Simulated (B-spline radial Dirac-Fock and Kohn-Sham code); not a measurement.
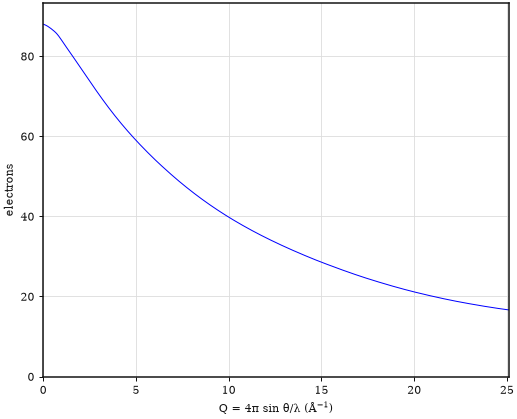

The X-ray form factor f against Q. System: atomic Ra in the configuration [Rn] 7s2. The calculation used the spherical Dirac–Fock density (average of configuration) (a B-spline radial atomic code).

Question: Where has f fallen to half its forward value?

Answer: Near Q = 8.66 Å⁻¹.

Question: How many electrons does the species have?

Answer: 88, the value of f at zero angle.

Question: What is f at Q = 12.6 Å⁻¹?

Answer: 33.4 electrons.
